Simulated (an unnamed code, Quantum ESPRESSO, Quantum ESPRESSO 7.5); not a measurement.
# RbCl(001): dielectric constant from slabs in a field

How well do thin films like RbCl(001), 5 layers screen a field, with the ions clamped and free?

Program: Quantum ESPRESSO 7.5. Level of theory: plane-wave DFT, LDA, GBRV ultrasoft pseudopotentials (geometry by the unnamed code with PAW datasets; geometry under PBE). Results are calculated unless marked as measured.

## Step 1: The starting structure

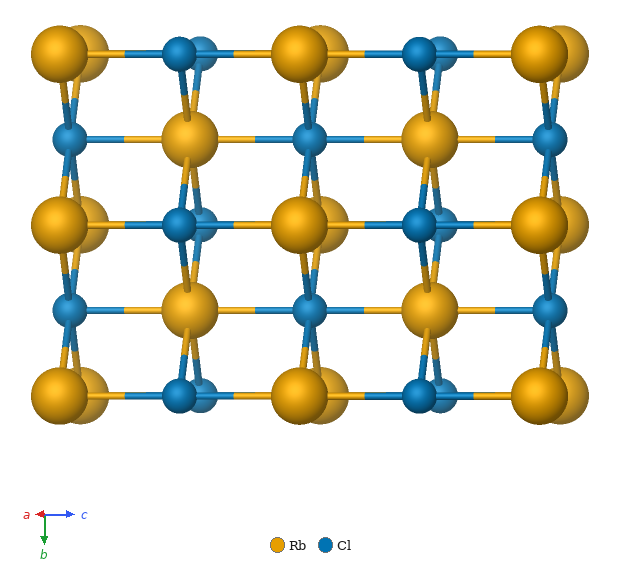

The cell as given, from the side, with the c axis across the page (rubidium orange, chlorine blue). 1×2×1 cells are drawn. Some periodic images of atoms are drawn too.

The cell holds 10 atoms: 5 Rb and 5 Cl. Cell: a = 4.723 Å, b = 4.723 Å, c = 29.360 Å, α = 90.0°, β = 90.0°, γ = 90.0°. It derives from RbCl. Vacuum lies along c.

## Step 2: Relaxation with the unnamed code, 5 layers

A relaxation in the unnamed code fixes the structure of this slab for the runs on it.

Input file input.yaml:

```yaml
crystal:
  lattice:
    - [4.7234732983, 0.0, 0.0]
    - [0.0, 4.7234732983, 0.0]
    - [0.0, 0.0, 29.36]
  atoms:
    - { symbol: Rb, position: [0.0, 0.0, 0.272479564] }
    - { symbol: Cl, position: [0.5, 0.5, 0.272479564] }
    - { symbol: Rb, position: [0.5, 0.5, 0.386239782] }
    - { symbol: Cl, position: [0.0, 0.0, 0.386239782] }
    - { symbol: Rb, position: [0.0, 0.0, 0.5] }
    - { symbol: Cl, position: [0.5, 0.5, 0.5] }
    - { symbol: Rb, position: [0.5, 0.5, 0.613760218] }
    - { symbol: Cl, position: [0.0, 0.0, 0.613760218] }
    - { symbol: Rb, position: [0.0, 0.0, 0.727520436] }
    - { symbol: Cl, position: [0.5, 0.5, 0.727520436] }
kpoints:
  mp_grid: { grid: [4, 4, 1] }
hamiltonian:
  xc: pbe
scf:
  occupations: { method: fixed }
  convergence: { dr2_threshold: 1.0e-09 }
efield:
  axis: 3
  dipole_correction: true
  ramp_position: 0.97
  ramp_width: 0.04
relax:
  f_tol: 0.003
output:
  write_potential: true
  write_density: true
  volumetric_format: npy
```

On the command line:

```console
$ dft run input.yaml --threads 8 --pin off --max-ram 16384MiB --backend cpu --events-out ev --progress --plain --runs-dir out
```

Numbers of over 12 decimals in the logs are rounded to 6 here.

What it wrote:

```text
Engine: dft, aarch64-unknown-linux-gnu
Pseudopotentials: kind: paw
Pseudopotential: Rb, paw, valence charge 9, recommended cutoff 420 eV (normal), Rb.paw
Pseudopotential: Cl, paw, valence charge 7, recommended cutoff 420 eV (normal), Cl.paw
Functional definition: PBE
  parameter kappa = 0.804
  parameter beta = 0.066725
  exchange = pbe_x(kappa = kappa, mu = beta*pi^2/3)
  correlation = pbe_c(beta = beta)
Crystal: 10 atoms, lattice volume = 655.057 Å³
Basis set: ecut = 420 eV, 12731 PW (Γ), exchange–correlation on 64×64×400 points (8 copies of the dense FFT grid, shifted against one another)
Bands: 50, of which v1, the nominal top of the filled ones, is band 40 counted from 1 (39 counted from 0)
Symmetry: 8 space group operations
k-points: 6 of 16
Non-local potential: Rb, projectors of the file, l = 0: 3, l = 1: 2, l = 2: 2
Non-local potential: Cl, projectors of the file, l = 0: 2, l = 1: 2, l = 2: 2
PAW form: soft (Blöchl's): semilocal exchange-correlation on the pseudo side does not see the compensation charge
PAW one-centre angular grid: Rb, 110 points (default); XC on 64 Gauss nodes
PAW one-centre angular grid: Cl, 110 points (default); XC on 64 Gauss nodes
Initial density: superposition of atomic densities (neutral atoms: chi_scale 0, normalization atom), corrected by the library's trained network
Initial wavefunctions: pseudopotential atomic-orbital guess
Functional: x = pbe(κ = 0.804, μ = 0.219515), c = pbe(β = 0.066725)
SCF iter   1: F=—  HF=-21753.532507 eV  |F-HF|=—  |Δ(HF+E_count)|=         —  Δρ=3.97e-4  dr2=6.24e-3  ethr=1.77e-3  p=0.000 e·Å  D=5.62e-5 V/Å  ΔV_dip=-0.00 eV  dr2_dipole=2.72e-8  V_vac-E_F(+/−)=5.98/5.98 eV  ⟨swp⟩=6.3  Hψ=1153  notcnv=0  defer=39
efield: sawtooth ramp at fractional position 0.9700 (set: `efield.ramp_position`, or a place that a band, a saddle search or an elastic batch's reference lends), width 0.0400; the density the first Hamiltonian is built on has a dipole p = 0.000 e·Å; the dipole correction subtracts the counter field D = 5.62e-5 V/Å, which shifts the + side's vacuum level by -0.00 eV against the − side's; the planar-averaged density in the ramp window peaks in size at 7.3e-6 e/Å³
preconditioner: auto → Resta (q_TF=auto, 1.922 Å⁻¹)  ε∞=2.0  [insulator: Δε(μ)=4.651 eV  Ē_g=12.382 eV  n_scr=80 (ndim 8)  ℏωp=12.1 eV  f_vac=0.444  ε∞_Penn≈2.0  vacuum switching on, ρ_ref=1.1e-2 e/Å³]
SCF iter   2: F=—  HF=-21753.533487 eV  |F-HF|=—  |Δ(HF+E_count)|=   9.80e-4  Δρ=1.87e-4  dr2=5.65e-4  ethr=7.81e-6  p=0.000 e·Å  D=9.36e-6 V/Å  ΔV_dip=-0.00 eV  dr2_dipole=8.07e-12  V_vac-E_F(+/−)=5.98/5.98 eV  ⟨swp⟩=5.2  Hψ=609  notcnv=0  defer=48
density mixer auto → msr1: gapped (density of states about μ 0.00 of a free-electron gas's, 80 screened modes)
SCF iter   3: F=—  HF=-21753.533700 eV  |F-HF|=—  |Δ(HF+E_count)|=   2.14e-4  Δρ=8.39e-5  dr2=1.10e-4  ethr=7.06e-7  p=0.000 e·Å  D=3.09e-6 V/Å  ΔV_dip=-0.00 eV  dr2_dipole=1.06e-11  V_vac-E_F(+/−)=5.96/5.96 eV  ⟨swp⟩=3.7  Hψ=404  notcnv=0  defer=48
SCF iter   4: F=—  HF=-21753.533807 eV  |F-HF|=—  |Δ(HF+E_count)|=   1.07e-4  Δρ=2.20e-5  dr2=3.36e-6  ethr=1.37e-7  p=-0.000 e·Å  D=-2.63e-6 V/Å  ΔV_dip=0.00 eV  dr2_dipole=5.70e-11  V_vac-E_F(+/−)=5.96/5.96 eV  ⟨swp⟩=3.5  Hψ=447  notcnv=0  defer=48
SCF iter   5: F=—  HF=-21753.533803 eV  |F-HF|=—  |Δ(HF+E_count)|=   4.01e-6  Δρ=5.51e-6  dr2=2.29e-7  ethr=4.21e-9  p=-0.000 e·Å  D=-3.32e-7 V/Å  ΔV_dip=0.00 eV  dr2_dipole=8.26e-13  V_vac-E_F(+/−)=5.96/5.96 eV  ⟨swp⟩=2.0  Hψ=491  notcnv=0  defer=47
SCF iter   6: F=—  HF=-21753.533803 eV  |F-HF|=—  |Δ(HF+E_count)|=   2.99e-7  Δρ=1.10e-6  dr2=6.43e-9  ethr=2.86e-10  p=-0.000 e·Å  D=-4.77e-7 V/Å  ΔV_dip=0.00 eV  dr2_dipole=5.67e-13  V_vac-E_F(+/−)=5.96/5.96 eV  ⟨swp⟩=2.0  Hψ=481  notcnv=0  defer=47
SCF iter   7: F=-21753.533803 eV  HF=-21753.533803 eV  |F-HF|=3.82e-10  |Δ(HF+E_count)|=   6.54e-9  Δρ=2.92e-7  dr2=5.61e-10  ethr=1.25e-12  p=-0.000 e·Å  D=-2.34e-7 V/Å  ΔV_dip=0.00 eV  dr2_dipole=4.65e-13  V_vac-E_F(+/−)=5.96/5.96 eV  ⟨swp⟩=8.0  Hψ=1865  notcnv=0
SCF 1 converged in 7 iterations: F = -21753.533803 eV  dr2 = 5.61e-10
  greatest PAW one-centre occupation: 0.973 electrons in one spin orbital (limit 2), on the Rb atom at site 6 (counted from 0), in its partial waves of l = 0
relax step   1: F+E_penalty+E_count = -21753.53380326 eV  Δ(F+E_penalty+E_count) = +0.000e0 eV  max|allowed force component| = 3.753e-2 eV/Å  Δτ_max = 0.0000 Å  (7 SCF iters, accepted)
Initial density: handed on by an earlier stage of this run
Initial wavefunctions: those handed on with the density
iter 1 solved again at ethr=9.59e-7 eV; its pass at ethr=3.10e-3 eV (dr2=7.67e-4 eV) is discarded
SCF iter   1: F=—  HF=-21753.535001 eV  |F-HF|=—  |Δ(HF+E_count)|=         —  Δρ=1.41e-4  dr2=7.73e-4  ethr=9.59e-7  p=-0.000 e·Å  D=-2.34e-7 V/Å  ΔV_dip=0.00 eV  dr2_dipole=1.29e-13  V_vac-E_F(+/−)=5.96/5.96 eV  ⟨swp⟩=2.7  Hψ=931  notcnv=0  defer=48
efield: sawtooth ramp at fractional position 0.9700 (set: `efield.ramp_position`, or a place that a band, a saddle search or an elastic batch's reference lends), width 0.0400; the density the first Hamiltonian is built on has a dipole p = -0.000 e·Å; the dipole correction subtracts the counter field D = -2.34e-7 V/Å, which shifts the + side's vacuum level by +0.00 eV against the − side's; the planar-averaged density in the ramp window peaks in size at 7.8e-8 e/Å³
preconditioner: auto → Resta (q_TF=auto, 1.922 Å⁻¹)  ε∞=2.0  [insulator: Δε(μ)=4.739 eV  Ē_g=12.346 eV  n_scr=80 (ndim 8)  ℏωp=12.1 eV  f_vac=0.443  ε∞_Penn≈2.0  vacuum switching on, ρ_ref=1.1e-2 e/Å³]
SCF iter   2: F=—  HF=-21753.534878 eV  |F-HF|=—  |Δ(HF+E_count)|=   1.23e-4  Δρ=7.38e-5  dr2=7.78e-5  ethr=9.59e-7  p=-0.000 e·Å  D=-1.56e-7 V/Å  ΔV_dip=0.00 eV  dr2_dipole=1.34e-14  V_vac-E_F(+/−)=5.98/5.98 eV  ⟨swp⟩=3.2  Hψ=386  notcnv=0  defer=48  κ⁻¹=1.0e0(r=1)
density mixer auto → broyden: gapped, where msr1 would fit the directions that read negative (density of states about μ 0.00 of a free-electron gas's, 80 screened modes)
SCF iter   3: F=—  HF=-21753.534874 eV  |F-HF|=—  |Δ(HF+E_count)|=   4.37e-6  Δρ=3.06e-5  dr2=1.23e-5  ethr=9.72e-8  p=-0.000 e·Å  D=-1.88e-7 V/Å  ΔV_dip=0.00 eV  dr2_dipole=6.40e-15  V_vac-E_F(+/−)=6.00/6.00 eV  ⟨swp⟩=2.5  Hψ=356  notcnv=0  defer=48  κ⁻¹=3.3e-2(r=2)
SCF iter   4: F=—  HF=-21753.534864 eV  |F-HF|=—  |Δ(HF+E_count)|=   1.03e-5  Δρ=9.54e-6  dr2=4.42e-7  ethr=1.53e-8  p=-0.000 e·Å  D=-2.20e-7 V/Å  ΔV_dip=0.00 eV  dr2_dipole=2.23e-14  V_vac-E_F(+/−)=6.00/6.00 eV  ⟨swp⟩=2.2  Hψ=473  notcnv=0  defer=48  κ⁻¹=5.2e-4(r=3)
SCF iter   5: F=—  HF=-21753.534877 eV  |F-HF|=—  |Δ(HF+E_count)|=   1.36e-5  Δρ=1.43e-6  dr2=1.17e-8  ethr=5.52e-10  p=-0.000 e·Å  D=-1.57e-7 V/Å  ΔV_dip=0.00 eV  dr2_dipole=8.09e-14  V_vac-E_F(+/−)=6.00/6.00 eV  ⟨swp⟩=2.2  Hψ=485  notcnv=0  defer=43  κ⁻¹=2.7e-5(r=4)
SCF iter   6: F=—  HF=-21753.534877 eV  |F-HF|=—  |Δ(HF+E_count)|=   6.34e-9  Δρ=4.93e-7  dr2=1.26e-9  ethr=1.25e-12  p=-0.000 e·Å  D=-2.29e-7 V/Å  ΔV_dip=0.00 eV  dr2_dipole=1.18e-12  V_vac-E_F(+/−)=6.00/6.00 eV  ⟨swp⟩=8.0  Hψ=1845  notcnv=0  κ⁻¹=7.1e-6(r=5)
SCF iter   7: F=-21753.534877 eV  HF=-21753.534877 eV  |F-HF|=1.75e-10  |Δ(HF+E_count)|=   1.78e-9  Δρ=1.64e-7  dr2=1.16e-10  ethr=1.25e-12  p=0.000 e·Å  D=8.65e-8 V/Å  ΔV_dip=-0.00 eV  dr2_dipole=1.01e-15  V_vac-E_F(+/−)=6.00/6.00 eV  ⟨swp⟩=7.0  Hψ=1610  notcnv=0
SCF 2 converged in 7 iterations: F = -21753.534877 eV  dr2 = 1.16e-10
relax step   2: F+E_penalty+E_count = -21753.53487716 eV  Δ(F+E_penalty+E_count) = -1.074e-3 eV  max|allowed force component| = 1.670e-2 eV/Å  Δτ_max = 0.0112 Å  (7 SCF iters, accepted)
SCF iter   1: F=—  HF=-21753.535208 eV  |F-HF|=—  |Δ(HF+E_count)|=         —  Δρ=1.24e-4  dr2=4.07e-4  ethr=3.67e-6  p=0.000 e·Å  D=8.55e-8 V/Å  ΔV_dip=-0.00 eV  dr2_dipole=1.98e-12  V_vac-E_F(+/−)=6.00/6.00 eV  ⟨swp⟩=4.3  Hψ=542  notcnv=0  defer=48
efield: sawtooth ramp at fractional position 0.9700 (set: `efield.ramp_position`, or a place that a band, a saddle search or an elastic batch's reference lends), width 0.0400; the density the first Hamiltonian is built on has a dipole p = 0.000 e·Å; the dipole correction subtracts the counter field D = 8.55e-8 V/Å, which shifts the + side's vacuum level by -0.00 eV against the − side's; the planar-averaged density in the ramp window peaks in size at 1.1e-7 e/Å³
preconditioner: auto → Resta (q_TF=auto, 1.922 Å⁻¹)  ε∞=2.0  [insulator: Δε(μ)=4.725 eV  Ē_g=12.346 eV  n_scr=80 (ndim 8)  ℏωp=12.1 eV  f_vac=0.443  ε∞_Penn≈2.0  vacuum switching on, ρ_ref=1.1e-2 e/Å³]
SCF iter   2: F=—  HF=-21753.535097 eV  |F-HF|=—  |Δ(HF+E_count)|=   1.11e-4  Δρ=5.57e-5  dr2=2.85e-5  ethr=5.08e-7  p=-0.000 e·Å  D=-2.09e-7 V/Å  ΔV_dip=0.00 eV  dr2_dipole=1.74e-13  V_vac-E_F(+/−)=6.01/6.01 eV  ⟨swp⟩=2.2  Hψ=437  notcnv=0  defer=48  κ⁻¹=1.0e0(r=1)
density mixer auto → broyden: gapped, where msr1 would fit the directions that read negative (density of states about μ 0.00 of a free-electron gas's, 80 screened modes)
SCF iter   3: F=—  HF=-21753.535094 eV  |F-HF|=—  |Δ(HF+E_count)|=   2.28e-6  Δρ=2.41e-5  dr2=3.97e-6  ethr=3.56e-8  p=-0.000 e·Å  D=-3.17e-7 V/Å  ΔV_dip=0.00 eV  dr2_dipole=8.92e-14  V_vac-E_F(+/−)=6.01/6.01 eV  ⟨swp⟩=2.2  Hψ=335  notcnv=0  defer=44  κ⁻¹=1.8e-2(r=2)
SCF iter   4: F=—  HF=-21753.535118 eV  |F-HF|=—  |Δ(HF+E_count)|=   2.37e-5  Δρ=4.46e-6  dr2=7.35e-8  ethr=4.96e-9  p=-0.000 e·Å  D=-4.37e-7 V/Å  ΔV_dip=0.00 eV  dr2_dipole=1.14e-14  V_vac-E_F(+/−)=6.01/6.01 eV  ⟨swp⟩=2.0  Hψ=451  notcnv=0  defer=37  κ⁻¹=1.8e-4(r=3)
SCF iter   5: F=—  HF=-21753.535118 eV  |F-HF|=—  |Δ(HF+E_count)|=   7.27e-8  Δρ=8.46e-7  dr2=3.64e-9  ethr=9.18e-11  p=-0.000 e·Å  D=-4.00e-7 V/Å  ΔV_dip=0.00 eV  dr2_dipole=9.77e-15  V_vac-E_F(+/−)=6.01/6.01 eV  ⟨swp⟩=2.0  Hψ=488  notcnv=0  defer=37  κ⁻¹=2.2e-5(r=4)
SCF iter   6: F=-21753.535118 eV  HF=-21753.535118 eV  |F-HF|=5.82e-10  |Δ(HF+E_count)|=   3.35e-9  Δρ=3.20e-7  dr2=3.71e-10  ethr=1.25e-12  p=-0.000 e·Å  D=-4.23e-7 V/Å  ΔV_dip=0.00 eV  dr2_dipole=1.27e-12  V_vac-E_F(+/−)=6.01/6.01 eV  ⟨swp⟩=7.0  Hψ=1708  notcnv=0
SCF 3 converged in 6 iterations: F = -21753.535118 eV  dr2 = 3.71e-10
  greatest PAW one-centre occupation: 0.973 electrons in one spin orbital (limit 2), on the Rb atom at site 2 (counted from 0), in its partial waves of l = 0
relax step   3: F+E_penalty+E_count = -21753.53511818 eV  Δ(F+E_penalty+E_count) = -2.410e-4 eV  max|allowed force component| = 2.116e-3 eV/Å  Δτ_max = 0.0095 Å  (6 SCF iters, accepted)
NSCF: frozen V_eff on 6 k-points
the search or the solves at the SCF's close seem to have found levels that the self-consistency loop had missed (the run counts 3). By its estimate they hold under 1e-12 electrons; where the run keeps them, the occupations were computed again with them
WARN: The output density's exchange-correlation potential varies sharply where the density is thin. Do not read a vacuum level from v_tot or v_xc, or from such a field of the output density. On a cell that repeats whose density bears no net charge and no dipole along the vacuum's axis use v_es (v_loc + v_h of the components); under efield.dipole_correction with no amplitude use v_es + v_field, which holds any externa [...]
SCF converged after 6 iterations
Stability not checked: this state was not tested for a lower state beside it, because the mixer in use, unlike msr1, does not test its closes by its own steps (another_mixer; see scf.mixing.algorithm and scf.lower_state_search)
Free energy (F): -21753.535118 eV
Harris-Foulkes:  -21753.535118 eV  (|F-HF|=5.82e-10)
Internal energy: -21753.535118 eV  (E = F + TS)
E sigma→0 (E₀):  -21753.535118 eV
Fermi energy:    -2.120497 eV
Dipole field:    D = 0.000000 V/Å  (p = 0.000002 e·Å, saw-weighted, corrected)
Work function:   Φ+ = 6.0083 eV   Φ− = 6.0083 eV
Levels:          The Fermi level and band energies are counted from a zero that moves with the ramp; work functions are not
--- Per-component energies (eV) ---
  E_band       = -791.845431
  E_kinetic    = 1771.395618
  E_local      = -28720.398116  (includes V_loc(G=0)·N_el)
  E_nonlocal   = 1007.451573
  E_hartree    = 13309.611796
  E_xc         = -1193.045425
  E_vxc        = -1300.228355  (∫ρ·V_xc dr)
  E_paw        = -16386.539199  (= ΣΔE_a)
  E_vpaw       = -169.290470  (= ΣTr[D̂ρ^β])
  E_aug_tail   = 0.000446  (compensation charges beyond the density's cutoff)
  E_efield     = 0.000000  (sawtooth field / dipole correction)
  E_vefield    = -0.000010  (∫n·V_field dr)
  E_ewald      = 8457.988189
  E_smearing   = -0.000000  (= −TS)
  E_closure    = 0.000000  (closes the sum)
  Σ components = -21753.535118   (vs F -21753.535118, Δ=0.00e0)
--- Forces (eV/Å), atoms counted from 1 ---
  atom   1  Rb    -0.00000000     0.00000000    -0.00049635
  atom   2  Cl    -0.00000000     0.00000000     0.00211512
  atom   3  Rb     0.00000000     0.00000000    -0.00201021
  atom   4  Cl    -0.00000000     0.00000000    -0.00045203
  atom   5  Rb     0.00000000     0.00000000     0.00000117
  atom   6  Cl     0.00000000     0.00000000    -0.00000088
  atom   7  Rb     0.00000000     0.00000000     0.00201258
  atom   8  Cl     0.00000000     0.00000000     0.00044921
  atom   9  Rb     0.00000000     0.00000000     0.00049770
  atom  10  Cl     0.00000000     0.00000000    -0.00211631
  max |Σ_I F_I| component: 8.57e-9 eV/Å
--- Band table (eV; the first three rows and the last of 6) ---
  k-point 0: bands = [... 36 lower, -2.1214, -2.1214, -2.1205, -2.1205, 2.5973, 2.7783, 3.2349, 3.8206, ... 6 higher]
  k-point 1: bands = [... 36 lower, -2.2597, -2.2436, -2.2431, -2.2217, 3.2820, 3.3734, 3.8473, 4.4020, ... 6 higher]
  k-point 2: bands = [... 36 lower, -2.3601, -2.3600, -2.2650, -2.2453, 4.4535, 4.4798, 4.7470, 4.7957, ... 6 higher]
  k-point 5: bands = [... 36 lower, -2.2782, -2.2782, -2.2133, -2.1751, 4.1413, 4.1413, 4.5606, 4.5606, ... 6 higher]
--- Relaxed structure (3 steps of the walk, 3 accepted, 0 SCFs on fresh bases) ---
  F+E_penalty+E_count = -21753.53511818 eV   max|allowed force component| = 2.116e-3 eV/Å
  atoms:
    - { symbol: Rb, position: [0, 0.0, 0.272940] }
    - { symbol: Cl, position: [0.500000, 0.500000, 0.272149] }
    - { symbol: Rb, position: [0.500000, 0.500000, 0.385695] }
    - { symbol: Cl, position: [0, 0.0, 0.385743] }
    - { symbol: Rb, position: [0, 0.0, 0.500000] }
    - { symbol: Cl, position: [0.500000, 0.500000, 0.500000] }
    - { symbol: Rb, position: [0.500000, 0.500000, 0.614305] }
    - { symbol: Cl, position: [0, 0.0, 0.614257] }
    - { symbol: Rb, position: [0, 0.0, 0.727060] }
    - { symbol: Cl, position: [0.500000, 0.500000, 0.727851] }
```

Wall time 5.2 s (8 threads of Arm Neoverse V2, shared host); peak memory 1.2 GiB; 38 s of CPU time.

Step by step:

```
step  energy less that of the first step (eV)  largest force component (eV/Å)
   1                                   0.0000                          0.0375
   2                                  -0.0011                          0.0167
   3                                  -0.0013                          0.0021
```

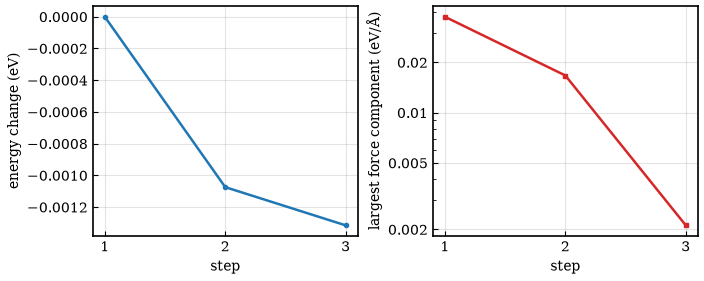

Energy and largest force along the relaxation.

The atoms that moved most (Å):

```
atom     dx     dy      dz  length
 Rb3  0.000  0.000  -0.016   0.016
 Rb7  0.000  0.000   0.016   0.016
 Cl8  0.000  0.000   0.015   0.015
 Cl4  0.000  0.000  -0.015   0.015
 Rb9  0.000  0.000  -0.014   0.014
 Rb1  0.000  0.000   0.014   0.014
Cl10  0.000  0.000   0.010   0.010
 Cl2  0.000  0.000  -0.010   0.010
```

Numbers from this step:

```
free energy                                                     : -21753.5351 eV
gap by band count                                               : 4.718 eV
symmetry operations                                             : 8
dipole along the normal                                         : 1.50e-6 e·Å
valence top, on the run's zero                                  : -2.120 eV
vacuum level at the upper face over the valence top of the mesh : 6.008 eV
vacuum level at the lower face over the valence top of the mesh : 6.008 eV
```

(Part 1 of 5 ends here.)

[Logs are printed without paths, hosts, clocks, repeated set-up lines and the standing remarks that a program may print on its own settings, such as how far it seeks lower states.]

[Hosts, paths, dates, database ids (printed as entryN), source tags and the programs' standing remarks are cut or masked in the printed files.]

[Maps of the electrostatic potential energy from the unnamed code leave out the sawtooth potential of an applied field or a dipole correction, so their vacuum need not be flat; planar profiles and work functions include it.]
